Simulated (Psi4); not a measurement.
## Run report: I2, geometry relaxation (part 1 of 3)

System: I2 (iodine), SMILES II.
Method: r2SCAN/def2-TZVP, RKS, dispersion D4, core potentials def2 (Psi4 1.11).

The atoms were displaced at random from an optimised geometry.

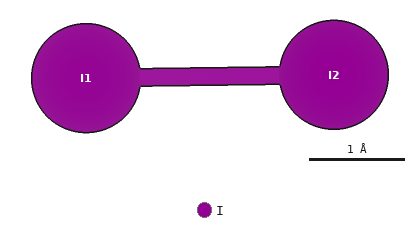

The input geometry (ball-and-stick view, seen at a tilt; atoms are numbered from 1 in the order of the input).

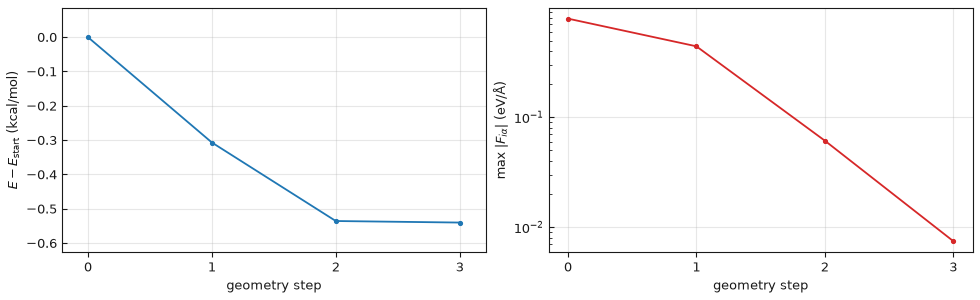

Progress of the relaxation, step by step (steps are counted from 0).

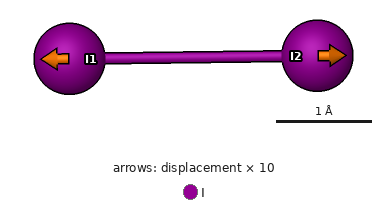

The starting structure with the displacements as orange arrows, magnified 10 times (ball-and-stick view, seen at a tilt). The two geometries are laid on each other by the best rigid fit. After 3 geometry steps the energy has fallen by 0.54 kcal/mol. Largest force component: 0.79 eV/Å at the start, 0.0075 eV/Å at the end. The largest moves after the best rigid fit, 0.032 Å, are those of I1 and I2. Among the contacts that change: I1–I2 2.609 → 2.672 Å. (Atoms are counted from 1 in the order of the input.)

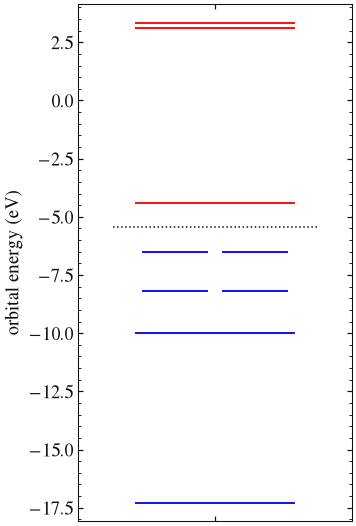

Orbital energies near the frontier; the dotted line parts filled from empty levels, and levels within 0.02 eV of each other stand side by side. Highest filled −6.52 eV, lowest empty −4.40 eV, 2.12 eV apart.

These pictures come from the run below.

Input file (job.py):
```python
import psi4

psi4.set_memory('1600 MB')
psi4.set_num_threads(1)
psi4.set_output_file('output.dat', False)

mol = psi4.geometry("""
0 1
I      0.014914     0.027514    -0.014477
I     -0.036607     0.076147     2.593952
symmetry c1
""")

options = {'basis': 'def2-TZVP', 'geom_maxiter': 60}
psi4.set_options(options)

e_tot = psi4.optimize('r2scan-d4')
print('E =', round(e_tot, 9))
print(mol.to_string(dtype='xyz', units='Angstrom'))
```

Launch command:
```bash
python job.py
```

What the program printed:
```
Psi4 1.11 release

gradient() will perform analytic gradient computation.

   => Loading Basis Set <=

    Name: DEF2-TZVP
    Role: ORBITAL
    Keyword: BASIS

    !!!  WARNING: ECP capability is in beta. Please check occupations closely.  !!!

   => R2SCAN-D4(BJ,EEQ)ATM: Empirical Dispersion <=

        a1 =       0.515592
        a2 =       5.773429
       alp =      16.000000
        s6 =       1.000000
        s8 =       0.601875
        s9 =       1.000000
        ga =       3.000000
        gc =       2.000000
        wf =       6.000000

         ---------------------------------------------------------
                                   SCF
                              RKS Reference
                        1 Threads,   1525 MiB Core
         ---------------------------------------------------------

  ==> Geometry <==

    Molecular point group: c1
    Full point group: D_inf_h

    Geometry (in Angstrom), charge = 0, multiplicity = 1:

       Center              X                  Y                   Z               Mass
    ------------   -----------------  -----------------  -----------------  -----------------
         I            0.000000000000    -0.000000000000    -1.304695503764   126.904471900000
         I            0.000000000000     0.000000000000     1.304695503764   126.904471900000

  Running in c1 symmetry.

  Rotational constants: A = ************  B =      0.03902  C =      0.03902 [cm^-1]
  Rotational constants: A = ************  B =   1169.74702  C =   1169.74702 [MHz]
  Nuclear repulsion =  126.748254943209389

  Charge       = 0
  Multiplicity = 1
  Electrons    = 50
  Nalpha       = 25
  Nbeta        = 25

  ==> Algorithm <==

  SCF Algorithm Type is DF.
  DIIS enabled.
  MOM disabled.
  Fractional occupation disabled.
  Guess Type is SAD.
  Energy threshold   = 1.00e-08
  Density threshold  = 1.00e-08
  Integral threshold = 1.00e-12

  ==> Primary Basis <==

  Basis Set: DEF2-TZVP
    Blend: DEF2-TZVP
    Number of shells: 32
    Number of basis functions: 100
    Number of Cartesian functions: 118
    Spherical Harmonics?: true
    Max angular momentum: 3

  Core potential: DEF2-TZVP
    Number of shells: 8
    Number of ECP primitives: 58
    Number of ECP core electrons: 56
    Max angular momentum: 3

  ==> DFT Potential <==

   => LibXC <=

    Version 7.1.2

   => Composite Functional: R2SCAN-D4BJEEQATM <=

    r2SCAN Meta-GGA XC Functional  (0.1021/acs.jpclett.0c02405)

    Deriv               =              1
    GGA                 =           TRUE
    Meta                =           TRUE

    Exchange Hybrid     =          FALSE
    MP2 Hybrid          =          FALSE

   => Exchange Functionals <=

    1.0000   XC_MGGA_X_R2SCAN

   => Correlation Functionals <=

    1.0000   XC_MGGA_C_R2SCAN

   => LibXC Density Thresholds  <==

    XC_MGGA_C_R2SCAN:  1.00E-15
    XC_MGGA_X_R2SCAN:  1.00E-11

   => Molecular Quadrature <=

    Radial Scheme          =       TREUTLER
    Pruning Scheme         =           NONE
    Nuclear Scheme         =       TREUTLER

    Blocking Scheme        =         OCTREE
    BS radius alpha        =              1
    Pruning alpha          =              1
    Radial Points          =             75
    Spherical Points       =            302
    Total Points           =          40692
    Total Blocks           =            386
    Max Points             =            255
    Max Functions          =             95
    Weights Tolerance      =       1.00E-15

   => Loading Basis Set <=

    Name: (DEF2-TZVP AUX)
    Role: JKFIT
    Keyword: DF_BASIS_SCF

  ==> Integral Setup <==

  DFHelper Memory: AOs need 0.036 GiB; user supplied 0.888 GiB.
  SCF_SUBTYPE=INCORE selected. In-core MEM_DF algorithm will be used.
  Using in-core AOs.

  ==> MemDFJK: Density-Fitted J/K Matrices <==

    J tasked:                   Yes
    K tasked:                    No
    wK tasked:                   No
    Memory [MiB]:               909
    Algorithm:                 Core
    Schwarz Cutoff:           1E-12
    Mask sparsity (%):       2.6400
    Fitting Condition:        1E-10

   => Auxiliary Basis Set <=

  Basis Set: (DEF2-TZVP AUX)
    Blend: DEF2-UNIVERSAL-JKFIT
    Number of shells: 92
    Number of basis functions: 436
    Number of Cartesian functions: 618
    Spherical Harmonics?: true
    Max angular momentum: 5

  Cached 100.0% of DFT collocation blocks in 0.230 [GiB].

  Minimum eigenvalue in the overlap matrix is 4.2715808720E-03.
  Reciprocal condition number of the overlap matrix is 1.0647253557E-03.
    Using symmetric orthogonalization.

  ==> Pre-Iterations <==

  SCF Guess: Superposition of Atomic Densities via on-the-fly atomic UHF (no occupation information).

   -------------------------
    Irrep   Nso     Nmo
   -------------------------
     A        100     100
   -------------------------
    Total     100     100
   -------------------------

  ==> Iterations <==

                           Total Energy        Delta E     RMS |[F,P]|

   @DF-RKS iter SAD:  -591.20011705270770   -5.91200e+02   0.00000e+00
   @DF-RKS iter   1:  -595.33277501623263   -4.13266e+00   9.94177e-03 DIIS/ADIIS
   @DF-RKS iter   2:  -595.38782348871280   -5.50485e-02   9.91728e-03 DIIS/ADIIS
   @DF-RKS iter   3:  -595.65309118480104   -2.65268e-01   1.90305e-03 DIIS/ADIIS
   @DF-RKS iter   4:  -595.66292990645741   -9.83872e-03   4.10802e-04 DIIS/ADIIS
   @DF-RKS iter   5:  -595.66336747981904   -4.37573e-04   2.74773e-05 DIIS
   @DF-RKS iter   6:  -595.66337106507410   -3.58526e-06   6.20708e-06 DIIS
   @DF-RKS iter   7:  -595.66337123789810   -1.72824e-07   1.56153e-07 DIIS
   @DF-RKS iter   8:  -595.66337123797143   -7.33280e-11   8.32316e-09 DIIS
  Energy and wave function converged.

  ==> Post-Iterations <==

   Electrons on quadrature grid:
      Ntotal   =   49.9999978723 ; deviation = -2.128e-06

    Orbital Energies [Eh]
    ---------------------

    Doubly Occupied:

       1A     -6.812312     2A     -6.812304     3A     -4.836795
       4A     -4.836540     5A     -4.819938     6A     -4.819938
       7A     -4.819921     8A     -4.819921     9A     -1.890013
      10A     -1.884115    11A     -1.882829    12A     -1.882829
      13A     -1.881129    14A     -1.881129    15A     -1.868584
      16A     -1.868550    17A     -1.868428    18A     -1.868394
      19A     -0.728647    20A     -0.631681    21A     -0.369747
      22A     -0.305130    23A     -0.305130    24A     -0.236847
      25A     -0.236847

    Virtual:

      26A     -0.150719    27A      0.111982    28A      0.122441
      29A      0.122441    30A      0.138194    31A      0.157341
      32A      0.157343    33A      0.179984    34A      0.179984
      35A      0.207785    36A      0.207785    37A      0.236921
      38A      0.236932    39A      0.239504    40A      0.313570
      41A      0.365723    42A      0.369046    43A      0.369046
      44A      0.671252    45A      0.718647    46A      0.718647
      47A      0.743639    48A      0.775171    49A      0.775182
      50A      0.832990    51A      0.832990    52A      0.847245
      53A      0.847245    54A      0.882280    55A      0.882288
      56A      0.989835    57A      0.989835    58A      0.999350
      59A      1.122394    60A      1.122394    61A      1.190559
      62A      1.220932    63A      1.220932    64A      1.323177
      65A      1.323194    66A      1.337231    67A      1.374644
      68A      1.374651    69A      1.376788    70A      1.376788
      71A      1.443765    72A      1.443765    73A      1.535891
      74A      1.649143    75A      2.929287    76A      2.929287
      77A      2.964375    78A      2.964668    79A      2.997385
      80A      3.005220    81A      3.005220    82A      3.014213
      83A      3.014213    84A      3.040497    85A      3.040781
      86A      3.184592    87A      3.184592    88A      3.437217
      89A      3.976052    90A      4.222529    91A     34.516715
      92A     34.516715    93A     34.554479    94A     34.554479
      95A     34.618234    96A     34.718247    97A     42.643182
      98A     42.895041    99A    118.009968   100A    118.075842

    Final Occupation by Irrep:
              A
    DOCC [    25 ]
    NA   [    25 ]
    NB   [    25 ]

  @DF-RKS Final Energy:  -595.66337123797143

   => Energetics <=

    Nuclear Repulsion Energy =            126.7482549432093890
    One-Electron Energy =               -1288.5156227642096383
    Two-Electron Energy =                 610.8047750724458638
    DFT Exchange-Correlation Energy =     -44.7004183701282614
    Empirical Dispersion Energy =          -0.0003601192886220
    VV10 Nonlocal Energy =                  0.0000000000000000
    Total Energy =                       -595.6633712379714325

Computation Completed

Properties will be evaluated at   0.000000,   0.000000,   0.000000 [a0]

Properties computed using the SCF density matrix

 Multipole Moments:

 ------------------------------------------------------------------------------------
     Multipole            Electronic (a.u.)      Nuclear  (a.u.)        Total (a.u.)
 ------------------------------------------------------------------------------------

 L = 1.  Multiply by 2.5417464519 to convert [e a0] to [Debye]
 Dipole X            :          0.0000000            0.0000000            0.0000000
 Dipole Y            :         -0.0000000            0.0000000           -0.0000000
 Dipole Z            :          0.0000000            0.0000000            0.0000000
 Magnitude           :                                                    0.0000000

 ------------------------------------------------------------------------------------

	total time  =          6 seconds =       0.10 minutes

         ------------------------------------------------------------
                                   SCF GRAD
         ------------------------------------------------------------

  ==> Geometry <==

    Molecular point group: c1
    Full point group: D_inf_h

    Geometry (in Angstrom), charge = 0, multiplicity = 1:

       Center              X                  Y                   Z               Mass
    ------------   -----------------  -----------------  -----------------  -----------------
         I            0.000000000000    -0.000000000000    -1.304695503764   126.904471900000
         I            0.000000000000     0.000000000000     1.304695503764   126.904471900000

  Nuclear repulsion =  126.748254943209389

  ==> Basis Set <==

  Basis Set: DEF2-TZVP
    Blend: DEF2-TZVP
    Number of shells: 32
    Number of basis functions: 100
    Number of Cartesian functions: 118
    Spherical Harmonics?: true
    Max angular momentum: 3

  Core potential: DEF2-TZVP
    Number of shells: 8
    Number of ECP primitives: 58
    Number of ECP core electrons: 56
    Max angular momentum: 3

  ==> DFJKGrad: Density-Fitted SCF Gradients <==

    Gradient:                    1
    J tasked:                  Yes
    K tasked:                   No
    wK tasked:                  No
    Integrals threads:           1
    Memory [MiB]:             1144
    Schwarz Cutoff:          1E-12
    Fitting Condition:       1E-10

   => Auxiliary Basis Set <=

  Basis Set: (DEF2-TZVP AUX)
    Blend: DEF2-UNIVERSAL-JKFIT
    Number of shells: 92
    Number of basis functions: 436
    Number of Cartesian functions: 618
    Spherical Harmonics?: true
    Max angular momentum: 5

   => Molecular Quadrature <=

    Radial Scheme          =       TREUTLER
    Pruning Scheme         =           NONE
    Nuclear Scheme         =       TREUTLER

    Blocking Scheme        =         OCTREE
    BS radius alpha        =              1
    Pruning alpha          =              1
    Radial Points          =             75
    Spherical Points       =            302
    Total Points           =          40692
    Total Blocks           =            386
    Max Points             =            255
    Max Functions          =             95
    Weights Tolerance      =       1.00E-15

  -Total Gradient:
     Atom            X                  Y                   Z
    ------   -----------------  -----------------  -----------------
       1       -0.000000000387    -0.000000000006     0.015383432066
       2        0.000000000387     0.000000000006    -0.015383432066

	total time  =          2 seconds =       0.03 minutes

    			-----------------------------------------

    			 OPTKING 3.0: for geometry optimizations

    			        with contributions from

    			-----------------------------------------

	                            ===> Fragment 1 <==

	 Z (Atomic Numbers)          Masses                          Geom
	      53.000000            126.904472         0.00000000 -0.00000000 -2.46551718
	      53.000000            126.904472         0.00000000  0.00000000  2.46551718

	 - Coordinate -           - BOHR/RAD -       - ANG/DEG -
	 R(1,2)           =         4.931034           2.609391
```

Timing: the Psi4 run behind this (2 atoms in its input) took 28 s of wall time on one thread of AMD EPYC 7B13 (Zen 3). The host was shared with other jobs, which can slow a run.
